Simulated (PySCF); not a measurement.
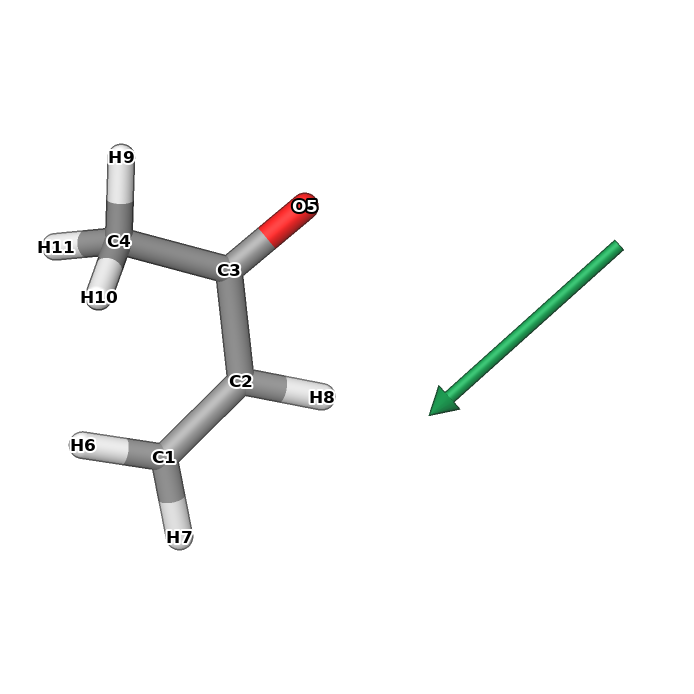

The arrow beside the molecule shows the direction of the dipole moment, from the negative to the positive end (its length means nothing). The computed structure is the end point of a GFN2-xTB optimisation. No frequency run is at hand to confirm it as a minimum. Properties computed with ωB97X-D/def2-SVPD, gas phase (PySCF 2.14.0).

### Estimate the dipole moment.

3.47 D; it points from the side of O5 to the side of H6, H7 (the outermost atoms at the two ends).

Time and hardware: the TDDFT wB97X-D/def2-SVPD run behind this (11 atoms in its input) took 12 s (wall time) on one thread (processor not recorded).
